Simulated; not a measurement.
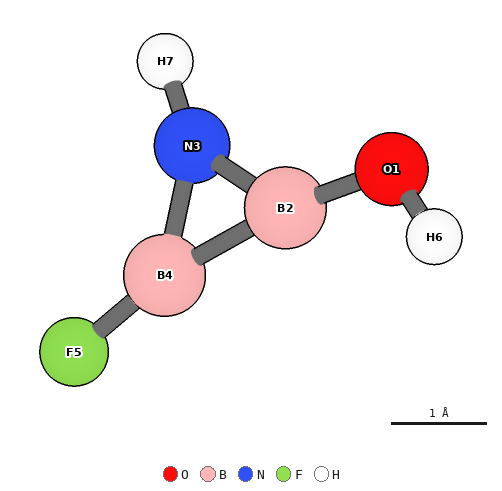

Fig. 1: The input geometry (ball-and-stick view, seen at a tilt; atoms are numbered from 1 in the order of the input). Bond lengths as drawn: B–B 1.60 Å, B–F 1.32 Å, B–N 1.40 to 1.42 Å, B–O 1.35 Å, H–N 1.01 Å and H–O 0.96 Å.

**Geometry relaxation, with input and output: B2NH2OF (charge −1)**

B2NH2OF, charge −1, multiplicity 2, computed with PBE0/def2-SVP, UKS.

The geometry comes from this level: PBE0-D4/def2-TZVP. Figures and captions count atoms from 1; the log counts them from 0 in places.

Input file:
```yaml
crystal:
  periodic: [false, false, false]
  atoms:
    - symbol: O
      position_ang: [-1.276700, 0.176400, 1.308100]
    - symbol: B
      position_ang: [-0.379000, 0.150200, 0.304200]
    - symbol: N
      position_ang: [0.632200, -0.768200, -0.094800]
    - symbol: B
      position_ang: [0.587000, 0.339700, -0.954100]
    - symbol: F
      position_ang: [1.250000, 0.724100, -2.025300]
    - symbol: H
      position_ang: [-1.829400, 0.960200, 1.293400]
    - symbol: H
      position_ang: [1.077200, -1.650400, 0.122900]
basis:
  gaussian: {orbitals: def2-SVP}
total_charge: -1
magnetization: {spin_polarized: true, initial_magnetization: 1}
hamiltonian: {xc: {name: PBE0}}
relax: {}
```

Run on 1 thread of Arm Neoverse V1, 24 GiB of memory available, shared host.

Launch command:
```bash
dft run input.yaml --threads 1 --pin off --max-ram 3480MiB --events-out events.jsonl --progress --plain --runs-dir runs
```

What the program printed:
```
The last accepted step is kept in runs//last_step.txt (removed where the run ends without a failure and the disk answers)
Functional definition: PBE0
  name "PBE0"
  parameter a = 0.25
  parameter kappa = 0.804
  parameter beta = 0.06672455060314922
  exchange = (1 - a)*pbe_x(kappa = kappa, mu = beta*pi^2/3) + a*exact_x
  correlation = pbe_c(beta = beta)
876 factors; integrals over basis functions are off by at most 3.5e-4 eV
mean field evaluation 1: about -7620.8564 eV, gradient 3.2e1 eV
mean field evaluation 2: about -7609.1673 eV, gradient 5.7e1 eV
mean field evaluation 4: about -7625.1996 eV, gradient 4.5e0 eV
mean field evaluation 8: about -7625.3876 eV, gradient 2.8e-1 eV
mean field evaluation 16: about -7625.3881 eV, gradient 1.2e-3 eV
mean field evaluation 32: about -7624.9018 eV, gradient 6.6e0 eV
mean field -7625.38806310 eV, -280.2278426454 hartree, gradient 1.2e-6 eV, S^2 0.753280; 5 other end points of the search recorded, 0 dependent functions left out
the calculation of the forces begins
reference -7625.38808591 eV, -280.2278434836 hartree; 19, 18 occupied and 61, 62 virtual orbitals, 876 factors
relax step   1: F+E_penalty+E_count = -7625.38806310 eV  Δ(F+E_penalty+E_count) = +0.000e0 eV  max|allowed force component| = 4.343e0 eV/Å  Δτ_max = 0.0000 Å  (119 SCF iters, accepted)
these checks for a lower state are left out or cut short: starts, cluster_reference, orbital_swaps, neighbouring_geometries, increment
876 factors; integrals over basis functions are off by at most 3.9e-4 eV
mean field -7625.71301502 eV, -280.2397844080 hartree, gradient 2.5e-5 eV, S^2 0.753213; 0 other end points of the search recorded, 0 dependent functions left out
[... from here on the field's lines of each further geometry are left out, up to the last ...]
relax step   2: F+E_penalty+E_count = -7625.71301502 eV  Δ(F+E_penalty+E_count) = -3.250e-1 eV  max|allowed force component| = 2.071e0 eV/Å  Δτ_max = 0.0388 Å  (40 SCF iters, accepted)
relax step   3: F+E_penalty+E_count = -7625.81940880 eV  Δ(F+E_penalty+E_count) = -1.064e-1 eV  max|allowed force component| = 2.082e-1 eV/Å  Δτ_max = 0.0421 Å  (38 SCF iters, accepted)
relax step   4: F+E_penalty+E_count = -7625.82863710 eV  Δ(F+E_penalty+E_count) = -9.228e-3 eV  max|allowed force component| = 3.276e-1 eV/Å  Δτ_max = 0.0475 Å  (38 SCF iters, accepted)
relax step   5: F+E_penalty+E_count = -7625.88971162 eV  Δ(F+E_penalty+E_count) = -6.107e-2 eV  max|allowed force component| = 1.544e0 eV/Å  Δτ_max = 0.1951 Å  (44 SCF iters, accepted)
relax step   6: F+E_penalty+E_count = -7626.14858430 eV  Δ(F+E_penalty+E_count) = -2.589e-1 eV  max|allowed force component| = 1.567e0 eV/Å  Δτ_max = 0.1942 Å  (41 SCF iters, accepted)
relax step   7: F+E_penalty+E_count = -7626.31750189 eV  Δ(F+E_penalty+E_count) = -1.689e-1 eV  max|allowed force component| = 1.615e0 eV/Å  Δτ_max = 0.1428 Å  (36 SCF iters, accepted)
relax step   8: F+E_penalty+E_count = -7626.42493702 eV  Δ(F+E_penalty+E_count) = -1.074e-1 eV  max|allowed force component| = 6.676e-1 eV/Å  Δτ_max = 0.0456 Å  (35 SCF iters, accepted)
relax step   9: F+E_penalty+E_count = -7626.39171103 eV  Δ(F+E_penalty+E_count) = +3.323e-2 eV  max|allowed force component| = 1.335e0 eV/Å  Δτ_max = 0.1947 Å  (42 SCF iters, rejected (line search))
relax step  10: F+E_penalty+E_count = -7626.46545512 eV  Δ(F+E_penalty+E_count) = -4.052e-2 eV  max|allowed force component| = 3.756e-1 eV/Å  Δτ_max = 0.0929 Å  (35 SCF iters, accepted)
relax step  11: F+E_penalty+E_count = -7626.45321654 eV  Δ(F+E_penalty+E_count) = +1.224e-2 eV  max|allowed force component| = 6.726e-1 eV/Å  Δτ_max = 0.0732 Å  (34 SCF iters, rejected (line search))
relax step  12: F+E_penalty+E_count = -7626.47520153 eV  Δ(F+E_penalty+E_count) = -9.746e-3 eV  max|allowed force component| = 6.997e-2 eV/Å  Δτ_max = 0.0354 Å  (35 SCF iters, accepted)
relax step  13: F+E_penalty+E_count = -7626.47977690 eV  Δ(F+E_penalty+E_count) = -4.575e-3 eV  max|allowed force component| = 2.331e-1 eV/Å  Δτ_max = 0.0462 Å  (35 SCF iters, accepted)
relax step  14: F+E_penalty+E_count = -7626.48258770 eV  Δ(F+E_penalty+E_count) = -2.811e-3 eV  max|allowed force component| = 1.644e-1 eV/Å  Δτ_max = 0.0234 Å  (36 SCF iters, accepted)
relax step  15: F+E_penalty+E_count = -7626.48513023 eV  Δ(F+E_penalty+E_count) = -2.543e-3 eV  max|allowed force component| = 1.258e-1 eV/Å  Δτ_max = 0.0378 Å  (35 SCF iters, accepted)
relax step  16: F+E_penalty+E_count = -7626.48519730 eV  Δ(F+E_penalty+E_count) = -6.708e-5 eV  max|allowed force component| = 7.414e-2 eV/Å  Δτ_max = 0.0264 Å  (37 SCF iters, accepted)
relax step  17: F+E_penalty+E_count = -7626.48585777 eV  Δ(F+E_penalty+E_count) = -6.605e-4 eV  max|allowed force component| = 4.602e-2 eV/Å  Δτ_max = 0.0127 Å  (37 SCF iters, accepted)
relax step  18: F+E_penalty+E_count = -7626.48589523 eV  Δ(F+E_penalty+E_count) = -3.746e-5 eV  max|allowed force component| = 2.386e-2 eV/Å  Δτ_max = 0.0008 Å  (26 SCF iters, accepted)
the calculation of the forces begins
reference -7626.48593018 eV, -280.2681885163 hartree; 19, 18 occupied and 61, 62 virtual orbitals, 876 factors
relax step  19: F+E_penalty+E_count = -7626.48590603 eV  Δ(F+E_penalty+E_count) = -1.080e-5 eV  max|allowed force component| = 2.233e-3 eV/Å  Δτ_max = 0.0008 Å  (25 SCF iters, accepted)
```

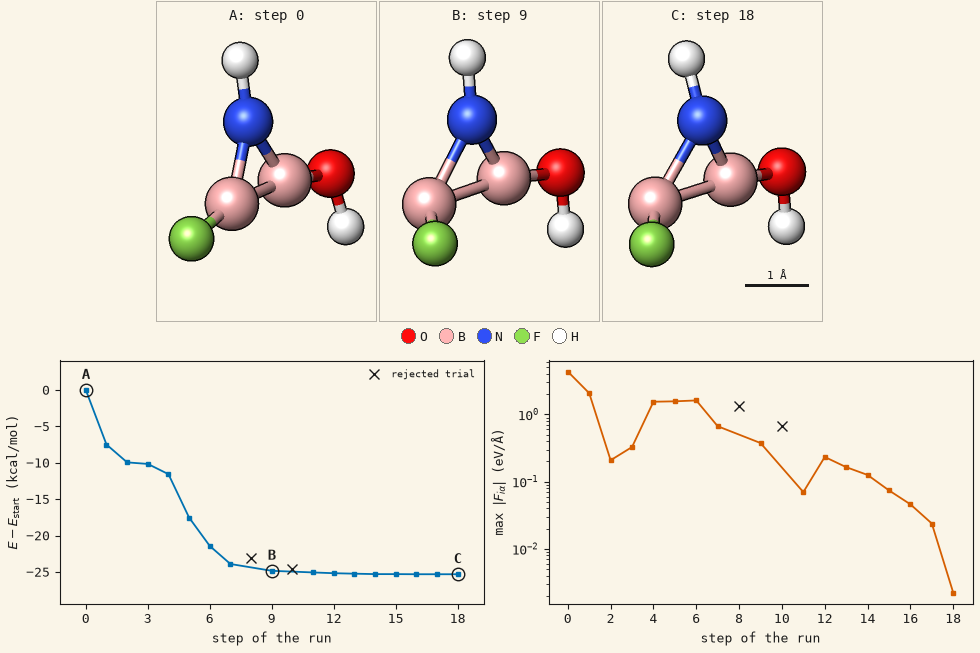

Fig. 2: Frames of the relaxation (ball-and-stick view, seen at a tilt) above the curves, on which the letters mark them (the first geometry is step 0 here and step 1 in the log).

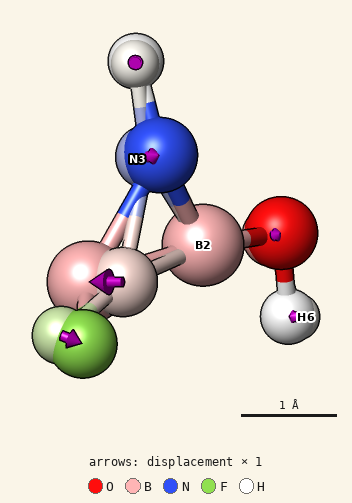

Fig. 3: Start (faint) and end (solid) with the displacements as pink arrows, at true length (ball-and-stick view, seen at a tilt). The two geometries are laid on each other by the best rigid fit. Over 18 geometry steps the energy falls by 25.3 kcal/mol. Largest force component: 4.3 eV/Å at the start, 0.0022 eV/Å at the end. The line search rejected the trial steps at points 8, 10 (counted from 0) and went back. B4 moves most after the best rigid fit: 0.41 Å. By element the largest moves are B 0.41 Å, F 0.25 Å, N 0.16 Å, H 0.14 Å, O 0.11 Å. Distances before and after: N3–B4 1.403 → 1.540 Å, B4–F5 1.317 → 1.406 Å, B2–B4 1.598 → 1.655 Å, O1–B2 1.347 → 1.397 Å. Among the angles that change: B2–B4–F5 168.4° → 134.8°, N3–B4–F5 135.4° → 120.1°, B4–N3–H7 146.6° → 136.1°. (Atoms are counted from 1 in the order of the input.)

```
876 factors; integrals over basis functions are off by at most 4.8e-4 eV
mean field -7626.48590603 eV, -280.2681876288 hartree, gradient 6.8e-5 eV, S^2 0.754106; 1 other end points of the search recorded, 0 dependent functions left out
the calculation of the forces begins
reference -7626.48593018 eV, -280.2681885163 hartree; 19, 18 occupied and 61, 62 virtual orbitals, 876 factors
Total energy: -7626.48593018 eV, -280.2681885163 hartree
Atom 0 at    -1.191594     0.201245     1.380283 Å, force     0.000939     0.000555    -0.000648 eV/Å
Atom 1 at    -0.320644     0.150191     0.289798 Å, force    -0.002233    -0.001166     0.001004 eV/Å
Atom 2 at     0.743748    -0.709628     0.001327 Å, force    -0.000260     0.001057     0.002190 eV/Å
Atom 3 at     0.350868     0.138974    -1.222705 Å, force     0.001957     0.001767    -0.001980 eV/Å
Atom 4 at     1.319436     0.915646    -1.883255 Å, force    -0.000958    -0.000173    -0.000474 eV/Å
Atom 5 at    -1.797063     0.927527     1.211160 Å, force     0.000518    -0.000329    -0.000008 eV/Å
Atom 6 at     0.956549    -1.691955     0.177793 Å, force     0.000037    -0.001711    -0.000084 eV/Å
Dipole moment:    -0.200369    -0.019413     0.596194 e Å
```

Trajectory as extended XYZ (Å, eV, eV/Å), 15 of the 19 frames kept, from step=1 to step=19:
```
7
Properties=species:S:1:pos:R:3:forces:R:3 step=1 energy=-7625.38806
O    -1.2767    0.1764    1.3081   -1.6521  -0.3068   2.1395
B    -0.3790    0.1502    0.3042    0.4927   2.1109  -2.3012
N     0.6322   -0.7682   -0.0948    1.9333  -4.3427   1.3705
B     0.5870    0.3397   -0.9541   -2.4536   2.0052   1.1436
F     1.2500    0.7241   -2.0253    1.4561   0.5685  -2.1242
H    -1.8294    0.9602    1.2934    0.2374  -0.0250  -0.2496
H     1.0772   -1.6504    0.1229   -0.0137  -0.0100   0.0214
7
Properties=species:S:1:pos:R:3:forces:R:3 step=2 energy=-7625.71302
O    -1.2948    0.1813    1.3245   -0.6741  -0.3042   1.0185
B    -0.3786    0.1618    0.2938    0.3171   0.9980  -1.1808
N     0.6483   -0.8022   -0.0852    0.9436  -2.0709   0.6343
B     0.5735    0.3568   -0.9534   -1.2684   0.9623   0.6443
F     1.2557    0.7482   -2.0512    0.6402   0.2285  -0.9129
H    -1.8354    0.9704    1.2924    0.1013   0.1087  -0.2045
H     1.0926   -1.6844    0.1336   -0.0598   0.0777   0.0011
7
Properties=species:S:1:pos:R:3:forces:R:3 step=4 energy=-7625.82864
O    -1.3180    0.1905    1.3455    0.0696  -0.1608  -0.0132
B    -0.3682    0.1427    0.3019   -0.0266   0.0815   0.1375
N     0.6722   -0.8528   -0.0754    0.0324  -0.0008   0.1965
B     0.5167    0.3571   -0.9544   -0.1167   0.0340  -0.3276
F     1.2374    0.8113   -2.0422    0.0794   0.0027   0.0782
H    -1.8031    1.0105    1.2336    0.0175   0.0454  -0.0341
H     1.1243   -1.7273    0.1454   -0.0556  -0.0019  -0.0373
7
Properties=species:S:1:pos:R:3:forces:R:3 step=5 energy=-7625.88971
O    -1.3576    0.2082    1.3769    0.7643   0.6897  -0.9595
B    -0.3436    0.0617    0.3699    0.1761  -0.4142   0.0599
N     0.6920   -0.8924   -0.0822   -0.8455   1.2845   1.2993
B     0.3609    0.2747   -1.0382    0.1436  -0.1187  -1.5445
F     1.2399    0.9350   -1.9515   -0.2661  -0.2492   0.9953
H    -1.7109    1.0917    1.1200    0.2561  -1.0578   0.4242
H     1.1805   -1.7469    0.1596   -0.2286  -0.1343  -0.2749
7
Properties=species:S:1:pos:R:3:forces:R:3 step=6 energy=-7626.14858
O    -1.2890    0.2248    1.4061    0.4070   1.3428  -1.2274
B    -0.3422    0.0311    0.3552    0.1941  -0.6189  -0.0684
N     0.6749   -0.8771   -0.0694   -1.1771   1.5186   0.7623
B     0.2453    0.1845   -1.1655    1.4367   0.2054  -0.9732
F     1.2802    1.0097   -1.8420   -1.1143  -0.8142   0.9736
H    -1.6789    1.0865    1.0777    0.4386  -1.5668   0.7768
H     1.1709   -1.7275    0.1923   -0.1850  -0.0669  -0.2437
7
Properties=species:S:1:pos:R:3:forces:R:3 step=7 energy=-7626.31750
O    -1.1569    0.2635    1.4443   -1.0705   1.5345  -1.3011
B    -0.3623    0.0610    0.2915   -0.1182  -0.0172   0.3948
N     0.6231   -0.8428   -0.0808   -0.2311   0.4627   0.0922
B     0.2644    0.1443   -1.2383    1.1833   0.2980  -0.5053
F     1.3405    0.9851   -1.7946   -1.0069  -0.7012   0.5641
H    -1.7732    1.0020    1.1255    1.3308  -1.6149   0.9083
H     1.1256   -1.6812    0.2069   -0.0874   0.0381  -0.1529
7
Properties=species:S:1:pos:R:3:forces:R:3 step=9 energy=-7626.39171 accepted=F
O    -1.2607    0.1689    1.3506    0.4468   0.4143  -0.0924
B    -0.3253    0.1297    0.2942   -1.1600   0.1718  -0.1703
N     0.6845   -0.7360   -0.0257    0.9833  -1.3354  -0.1558
B     0.3150    0.0980   -1.2771    0.2958   0.4195   0.7049
F     1.3099    0.9467   -1.8177   -0.1007  -0.1863  -0.1647
H    -1.7201    1.0094    1.2295   -0.0388  -0.3142   0.0121
H     1.0579   -1.6848    0.2006   -0.4265   0.8303  -0.1338
7
Properties=species:S:1:pos:R:3:forces:R:3 step=10 energy=-7626.46545
O    -1.1891    0.2279    1.3958   -0.1339   0.3756  -0.2032
B    -0.3743    0.0943    0.2633   -0.0635  -0.0799   0.0104
N     0.6398   -0.7916   -0.0663   -0.0378   0.2079   0.1131
B     0.3143    0.1185   -1.2614    0.0278  -0.0258   0.0036
F     1.3289    0.9469   -1.7885    0.0123   0.0271  -0.0400
H    -1.7526    0.9926    1.2046    0.1968  -0.3564   0.1428
H     1.0943   -1.6566    0.2068   -0.0017  -0.1484  -0.0266
7
Properties=species:S:1:pos:R:3:forces:R:3 step=11 energy=-7626.45322 accepted=F
O    -1.1622    0.2536    1.3860   -0.1869  -0.1336  -0.0173
B    -0.3979    0.1046    0.2269    0.6726  -0.2562   0.2781
N     0.6823   -0.7620   -0.0375   -0.5552   0.5068   0.0109
B     0.3434    0.1107   -1.2561    0.0542  -0.1249  -0.1605
F     1.3391    0.9427   -1.8149   -0.0503  -0.0006   0.0015
H    -1.7974    0.9620    1.2538    0.0886   0.0138  -0.1049
H     1.0540   -1.6795    0.1963   -0.0231  -0.0054  -0.0077
7
Properties=species:S:1:pos:R:3:forces:R:3 step=13 energy=-7626.47978
O    -1.1899    0.2214    1.3857    0.0077  -0.0333  -0.0146
B    -0.3591    0.1237    0.2657    0.0088   0.0159   0.0395
N     0.6895   -0.7417   -0.0252    0.1552  -0.2088  -0.0489
B     0.3395    0.1211   -1.2502    0.0048  -0.0036   0.0815
F     1.3328    0.9323   -1.8392   -0.0319  -0.0220   0.0028
H    -1.7838    0.9589    1.2290   -0.0134   0.0188  -0.0290
H     1.0323   -1.6837    0.1885   -0.1312   0.2331  -0.0313
7
Properties=species:S:1:pos:R:3:forces:R:3 step=14 energy=-7626.48259
O    -1.1912    0.2160    1.3828    0.0173  -0.0463   0.0230
B    -0.3458    0.1352    0.2736   -0.0108  -0.0051   0.0060
N     0.7052   -0.7313   -0.0166    0.1297  -0.1478  -0.0280
B     0.3453    0.1247   -1.2418   -0.0213   0.0211   0.0468
F     1.3294    0.9268   -1.8545   -0.0090  -0.0196   0.0031
H    -1.7913    0.9484    1.2272   -0.0132   0.0333  -0.0390
H     1.0098   -1.6878    0.1836   -0.0927   0.1645  -0.0120
7
Properties=species:S:1:pos:R:3:forces:R:3 step=15 energy=-7626.48513
O    -1.1907    0.2056    1.3841    0.0049  -0.0240   0.0057
B    -0.3287    0.1489    0.2868   -0.0031   0.0227  -0.0039
N     0.7304   -0.7117   -0.0059    0.0621  -0.1258   0.0290
B     0.3476    0.1384   -1.2280    0.0229   0.0061  -0.0223
F     1.3301    0.9102   -1.8777   -0.0392   0.0120   0.0105
H    -1.8001    0.9287    1.2186   -0.0078   0.0251  -0.0111
H     0.9727   -1.6881    0.1765   -0.0398   0.0840  -0.0079
7
Properties=species:S:1:pos:R:3:forces:R:3 step=16 energy=-7626.48520
O    -1.1914    0.2002    1.3774   -0.0002   0.0160   0.0064
B    -0.3151    0.1512    0.2913   -0.0409  -0.0130  -0.0047
N     0.7495   -0.7100    0.0045    0.0317  -0.0700   0.0245
B     0.3543    0.1351   -1.2204   -0.0043   0.0741  -0.0331
F     1.3110    0.9248   -1.8856    0.0011  -0.0606   0.0215
H    -1.7952    0.9280    1.2064    0.0127  -0.0195   0.0030
H     0.9483   -1.6974    0.1809   -0.0001   0.0730  -0.0177
7
Properties=species:S:1:pos:R:3:forces:R:3 step=18 energy=-7626.48589
O    -1.1915    0.2013    1.3805    0.0013   0.0000  -0.0008
B    -0.3207    0.1504    0.2899   -0.0068   0.0032   0.0000
N     0.7433   -0.7094    0.0011    0.0111  -0.0239   0.0058
B     0.3509    0.1390   -1.2228    0.0077   0.0091  -0.0081
F     1.3200    0.9156   -1.8838   -0.0099  -0.0071   0.0072
H    -1.7974    0.9272    1.2115    0.0008   0.0005  -0.0005
H     0.9566   -1.6921    0.1780   -0.0043   0.0181  -0.0037
7
Properties=species:S:1:pos:R:3:forces:R:3 step=19 energy=-7626.48591
O    -1.1916    0.2012    1.3803    0.0009   0.0006  -0.0006
B    -0.3206    0.1502    0.2898   -0.0022  -0.0012   0.0010
N     0.7437   -0.7096    0.0013   -0.0003   0.0011   0.0022
B     0.3509    0.1390   -1.2227    0.0020   0.0018  -0.0020
F     1.3194    0.9156   -1.8833   -0.0010  -0.0002  -0.0005
H    -1.7971    0.9275    1.2112    0.0005  -0.0003   0.0000
H     0.9565   -1.6920    0.1778    0.0000  -0.0017  -0.0001
```

Summary:

```csv
quantity,value
outcome,converged
total energy,−280.268189 hartree
basis functions,80
largest force,0.003 eV/Å
⟨S²⟩,0.754
SCF solution under orbital rotations,stable
wall time,93 s
peak memory,0.2 GiB
```
